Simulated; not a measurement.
## Al₅GaAs₆: phonon calculation

- system: Al₅GaAs₆ (Pmm2, 12 atoms in the cell)
- method: DFT PBE, scalar-relativistic, plane waves, PAW

The structure was made by a generator, so it may or may not be a known phase. The run did not end well.

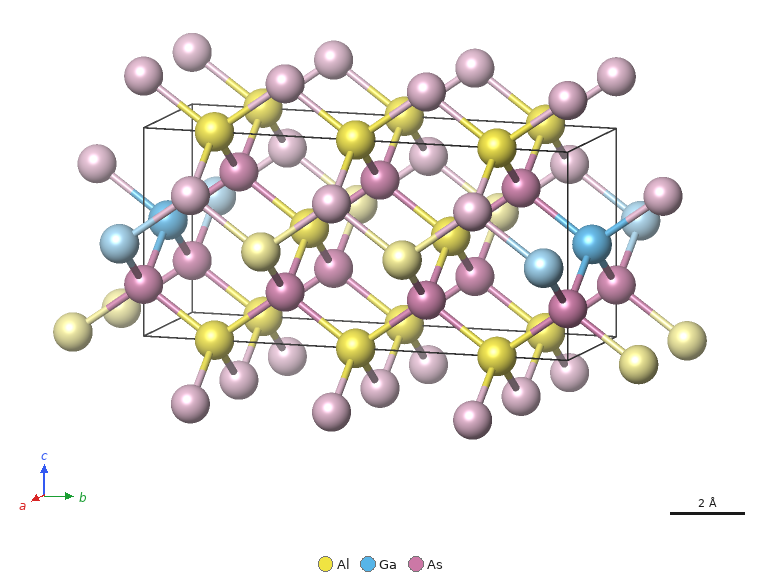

Figure 1. The input geometry (ball-and-stick view of the cell of the calculation, seen slightly off an axis; neighbours outside the cell are drawn fainter). An atom can appear more than once, as a periodic image.

Input:
```yaml
crystal:
  lattice:
    - [4.0537485812, 0.0, 0.0]
    - [0.0, 12.1585267259, 0.0]
    - [0.0, 0.0, 5.7299447399]
  atoms:
    - { symbol: Al, position: [0.0, 0.8330721145, -2.19418e-05] }
    - { symbol: Al, position: [0.0, 0.1669278855, -2.19418e-05] }
    - { symbol: Al, position: [0.5, 0.3334612832, 0.4998363102] }
    - { symbol: Al, position: [0.0, 0.5, -1.92234e-05] }
    - { symbol: Al, position: [0.5, 0.6665387168, 0.4998363102] }
    - { symbol: Ga, position: [0.5, 0.0, 0.5000766176] }
    - { symbol: As, position: [0.5, 0.8327679988, 0.7507633339] }
    - { symbol: As, position: [0.0, 0.0, 0.2482499679] }
    - { symbol: As, position: [0.5, 0.1672320012, 0.7507633339] }
    - { symbol: As, position: [0.0, 0.3334846075, 0.2501327303] }
    - { symbol: As, position: [0.5, 0.5, 0.7502717726] }
    - { symbol: As, position: [0.0, 0.6665153925, 0.2501327303] }
basis:
  ecutwfc: 420
kpoints:
  mp_grid: { grid: [8, 4, 6] }
hamiltonian:
  xc: pbe
scf:
  occupations: { method: fixed }
output:
  eigenvalues: true
phonons:
  method: dfpt
  dielectric: true
  rigid_motions: translations
```

Launched with:
```bash
dft run input.yaml --threads 4 --pin off --max-ram 8192MiB --backend cpu --events-out ev --progress --plain --runs-dir out
```

What the program printed:
```
Engine: dft, x86_64-unknown-linux-gnu
Pseudopotentials: kind: paw
Pseudopotential: Al, paw, valence charge 3, recommended cutoff 420 eV (normal), Al.paw
Pseudopotential: Ga, paw, valence charge 13, recommended cutoff 420 eV (normal), Ga.paw
Pseudopotential: As, paw, valence charge 15, recommended cutoff 420 eV (normal), As.paw
Functional definition: PBE
  parameter kappa = 0.804
  parameter beta = 0.06672455060314922
  exchange = pbe_x(kappa = kappa, mu = beta*pi^2/3)
  correlation = pbe_c(beta = beta)
Crystal: 12 atoms, lattice volume = 282.415 Å³
Basis set: ecut = 420 eV, 5567 PW (Γ), exchange–correlation on 60×180×80 points (8 copies of the dense FFT grid, shifted against one another)
Bands: 71, of which v1, the nominal top of the filled ones, is band 59 counted from 1 (58 counted from 0)
Symmetry: 4 space group operations
k-points: 100 of 192 (irreducible under 1 space group operation, time reversal used)
Non-local potential: Al, projectors of the file, l = 0: 2, l = 1: 2, l = 2: 1
Non-local potential: Ga, projectors of the file, l = 0: 2, l = 1: 2, l = 2: 3, l = 3: 1
Non-local potential: As, projectors of the file, l = 0: 2, l = 1: 2, l = 2: 3, l = 3: 1
PAW form: soft (Blöchl's): semilocal exchange-correlation on the pseudo side does not see the compensation charge
PAW one-centre angular grid: Al, 110 points (default); XC on 64 Gauss nodes
PAW one-centre angular grid: Ga, 590 points (default); XC on 64 Gauss nodes
PAW one-centre angular grid: As, 590 points (default); XC on 64 Gauss nodes
Initial density: superposition of atomic densities (neutral atoms: chi_scale 0, normalization atom), corrected by the library's trained network
Initial wavefunctions: pseudopotential atomic-orbital guess
Functional: x = pbe(κ = 0.804, μ = 0.2195149727645171), c = pbe(β = 0.06672455060314922)
SCF iter   1: F=—  HF=-35612.925370 eV  |F-HF|=—  |Δ(HF+E_count)|=         —  Δρ=1.77e-3  dr2=1.71e-2  ethr=1.77e-3  ⟨swp⟩=4.7  Hψ=23128  notcnv=0  defer=917
preconditioner: auto → Resta (q_TF=auto, 2.359 Å⁻¹)  ε∞=3.9  [insulator: Δε(μ)=1.416 eV  Ē_g=9.940 eV  n_scr=66 (ndim 8)  ℏωp=16.8 eV  f_vac=0.019  ε∞_Penn≈3.9]
SCF iter   2: F=—  HF=-35612.919908 eV  |F-HF|=—  |Δ(HF+E_count)|=   5.46e-3  Δρ=9.20e-4  dr2=4.55e-3  ethr=1.45e-5  ⟨swp⟩=2.0  Hψ=11303  notcnv=0  defer=999
SCF iter   3: F=—  HF=-35612.919619 eV  |F-HF|=—  |Δ(HF+E_count)|=   2.89e-4  Δρ=4.46e-4  dr2=4.82e-4  ethr=3.86e-6  ⟨swp⟩=2.0  Hψ=9641  notcnv=0  defer=999
SCF iter   4: F=—  HF=-35612.919304 eV  |F-HF|=—  |Δ(HF+E_count)|=   3.15e-4  Δρ=1.52e-4  dr2=1.08e-4  ethr=4.09e-7  ⟨swp⟩=2.0  Hψ=9506  notcnv=0  defer=916
SCF iter   5: F=—  HF=-35612.919384 eV  |F-HF|=—  |Δ(HF+E_count)|=   8.00e-5  Δρ=4.58e-5  dr2=7.71e-6  ethr=9.15e-8  ⟨swp⟩=2.3  Hψ=11921  notcnv=0  defer=590
SCF iter   6: F=—  HF=-35612.919446 eV  |F-HF|=—  |Δ(HF+E_count)|=   6.23e-5  Δρ=2.13e-5  dr2=1.78e-6  ethr=6.53e-9  ⟨swp⟩=2.0  Hψ=12440  notcnv=0  defer=570
SCF iter   7: F=—  HF=-35612.919445 eV  |F-HF|=—  |Δ(HF+E_count)|=   1.01e-6  Δρ=7.74e-6  dr2=1.29e-7  ethr=1.50e-9  ⟨swp⟩=2.0  Hψ=12440  notcnv=0  defer=570
SCF iter   8: F=—  HF=-35612.919446 eV  |F-HF|=—  |Δ(HF+E_count)|=   4.60e-7  Δρ=1.02e-6  dr2=3.21e-9  ethr=1.10e-10  ⟨swp⟩=3.0  Hψ=11910  notcnv=0  defer=570
SCF iter   9: F=—  HF=-35612.919446 eV  |F-HF|=—  |Δ(HF+E_count)|=   6.32e-9  Δρ=3.90e-7  dr2=5.97e-10  ethr=2.72e-12  ⟨swp⟩=2.0  Hψ=11940  notcnv=0  defer=570
SCF iter  10: F=-35612.919446 eV  HF=-35612.919446 eV  |F-HF|=1.75e-10  |Δ(HF+E_count)|=  7.86e-10  Δρ=1.35e-7  dr2=6.94e-11  ethr=1.00e-12  ⟨swp⟩=12.3  Hψ=43803  notcnv=0
SCF 1 converged in 10 iterations: F = -35612.919446 eV  dr2 = 6.94e-11
  greatest PAW one-centre occupation: 0.999 electrons in one spin orbital (limit 2), on the As atom at site 7 (counted from 0), in its partial waves of l = 2
```

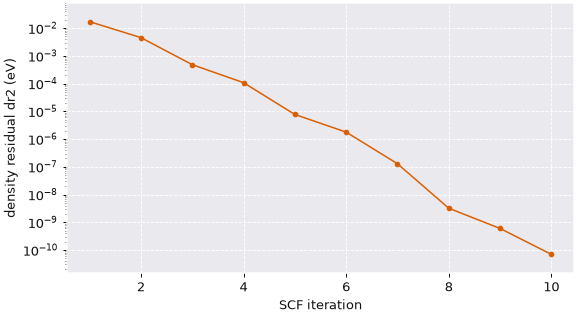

Figure 2. Convergence of the self-consistent field: density residual dr2 against the SCF iteration. The run ended after 10 iterations.

```
DFPT response loops at Γ: preconditioner auto → Resta (q_TF=auto, 2.359 Å⁻¹)  ε∞=6.5 (no band partly filled); β = 1.00, the filter's whole step (`scf.mixing.beta` (0.50) is not read by the response loops at its default; to damp them type it under 1.00, their step now; it binds the ground state too); Broyden in place of MSR1
the run's response loops start from zero, take more passes and end by a threshold: the memory limit or budget leaves too little room for the subspace of the ground state's own states beside the solves, or none could be made (phonons.method)
Step cancelled. What follows is not a result of the run: it is the report of the last solve that finished, which converged after 10 SCF iterations.
Free energy (F): -35612.919446 eV
Harris-Foulkes:  -35612.919446 eV  (|F-HF|=1.75e-10)
Internal energy: -35612.919446 eV  (E = F + TS)
E sigma→0 (E₀):  -35612.919446 eV
Fermi energy:    6.259228 eV
--- Per-component energies (eV) ---
  E_band       = -1700.186932
  E_kinetic    = 847.009067
  E_local      = -15452.681271  (includes V_loc(G=0)·N_el)
  E_nonlocal   = -3545.705576
  E_hartree    = 8084.740037
  E_xc         = -740.919955
  E_vxc        = -675.670101  (∫ρ·V_xc dr)
  E_paw        = -15339.945913  (= ΣΔE_a)
  E_vpaw       = 957.380638  (= ΣTr[D̂ρ^β])
  E_aug_tail   = -0.000080  (compensation charges beyond the density's cutoff)
  E_ewald      = -9465.415754
  E_smearing   = -0.000000  (= −TS)
  E_closure    = -0.000000  (closes the sum)
  Σ components = -35612.919446   (vs F -35612.919446, Δ=0.00e0)
--- Band table (eV; the first three rows and the last of 100) ---
  k-point 0: bands = ["-28.3454", "-28.3446", "-28.3239", "-28.3203", "-28.3132", "-28.2790", "-28.2787", "-28.2688", "-28.2683", "-28.2678", "-28.2677", "-28.2507", "-28.2507", "-28.2502", "-28.2501", "-28.2075", "-28.2073", "-28.2066", "-28.2062", "-28.2058", "-28.2057", "-28.2054", "-28.2053", "-28.2051", "-28.1982", "-28.1980", "-28.1970", "-28.1969", "-28.1966", "-28.1964", "-8.1731", "-8.1523", "-8.1249", "-8.0856", "-8.0774", "-5.5543", "-4.9210", "-4.8361", "-3.7676", "-3.7532", "-3.6164", "0.5633", "1.0541", "1.2303", "2.7575", "2.8088", "2.8473", "2.9768", "4.0808", "4.0855", "4.5646", "4.5819", "4.6986", "4.7098", "5.8444", "5.8990", "6.2354", "6.2433", "6.2592", "7.6845", "7.7573", "8.4390", "8.7712", "8.8234", "9.4874", "9.6615", "10.3920", "10.3949", "10.3954", "10.8621", "10.8755"]
  k-point 1: bands = ["-28.3454", "-28.3446", "-28.3239", "-28.3203", "-28.3132", "-28.2790", "-28.2787", "-28.2688", "-28.2683", "-28.2678", "-28.2677", "-28.2507", "-28.2507", "-28.2502", "-28.2501", "-28.2075", "-28.2073", "-28.2066", "-28.2062", "-28.2058", "-28.2057", "-28.2054", "-28.2054", "-28.2052", "-28.1982", "-28.1980", "-28.1970", "-28.1969", "-28.1966", "-28.1964", "-8.1735", "-8.1527", "-8.1250", "-8.0854", "-8.0774", "-5.4648", "-4.8534", "-4.7699", "-3.8602", "-3.8293", "-3.8115", "0.6847", "1.1081", "1.1617", "2.3508", "2.5136", "3.2281", "3.2343", "4.1767", "4.1812", "4.7663", "4.7813", "5.0412", "5.0568", "5.4002", "5.7593", "5.8022", "5.9988", "6.0249", "7.8496", "8.3444", "8.7139", "8.8843", "8.9023", "9.0046", "9.0174", "10.0776", "10.7706", "10.7710", "11.0121", "11.0350"]
  k-point 2: bands = ["-28.3454", "-28.3446", "-28.3239", "-28.3203", "-28.3132", "-28.2790", "-28.2787", "-28.2688", "-28.2683", "-28.2678", "-28.2677", "-28.2507", "-28.2507", "-28.2502", "-28.2501", "-28.2075", "-28.2072", "-28.2065", "-28.2062", "-28.2058", "-28.2057", "-28.2054", "-28.2054", "-28.2053", "-28.1981", "-28.1980", "-28.1970", "-28.1968", "-28.1965", "-28.1964", "-8.1745", "-8.1535", "-8.1251", "-8.0849", "-8.0774", "-5.2048", "-4.6661", "-4.5840", "-4.2835", "-4.0694", "-4.0372", "0.7562", "1.0581", "1.6205", "1.8192", "1.9399", "4.0376", "4.1380", "4.2086", "4.4574", "4.4633", "4.9577", "4.9811", "5.4392", "5.4553", "5.5316", "5.5604", "5.5839", "5.6244", "7.9732", "8.2701", "8.4294", "8.9991", "9.0902", "9.1934", "9.4167", "9.8167", "10.8539", "10.9105", "11.0013", "11.0034"]
  k-point 99: bands = ["-28.3457", "-28.3434", "-28.3241", "-28.3203", "-28.3131", "-28.2787", "-28.2784", "-28.2687", "-28.2682", "-28.2681", "-28.2680", "-28.2505", "-28.2504", "-28.2498", "-28.2498", "-28.2072", "-28.2068", "-28.2065", "-28.2057", "-28.2057", "-28.2057", "-28.2056", "-28.2052", "-28.2048", "-28.1982", "-28.1978", "-28.1968", "-28.1967", "-28.1967", "-28.1965", "-8.1786", "-8.1496", "-8.1296", "-8.0865", "-8.0777", "-4.0957", "-4.0478", "-4.0369", "-3.9879", "-3.5906", "-3.5878", "0.2469", "0.9067", "0.9068", "0.9265", "1.0867", "1.1851", "3.1369", "3.1853", "3.4762", "3.4763", "4.1744", "4.2715", "4.2870", "4.3216", "5.0599", "5.0794", "5.0816", "5.1322", "8.7964", "9.2331", "9.2445", "9.3371", "10.4291", "10.4432", "10.4521", "10.5717", "10.6592", "10.6808", "11.3755", "11.6442"]
End of that report.
Error: SIGTERM received: cancelled by the caller after 7 completed zone-centre DFPT responses
```

What the run reported:

```json
{"quantity": "outcome", "value": "stopped at the time limit"}
{"quantity": "space group (tolerance 0.01 Å)", "value": "Pmm2 (25)"}
{"quantity": "hardware", "value": "4 threads of Intel Xeon (Sapphire Rapids), 128 GiB of memory available, shared host"}
{"quantity": "wall time", "value": "13 min (CPU time 48 min)"}
{"quantity": "peak memory", "value": "6.5 GiB"}
```

Diagnosis:

The run was cut off by its time limit, so the output is incomplete.
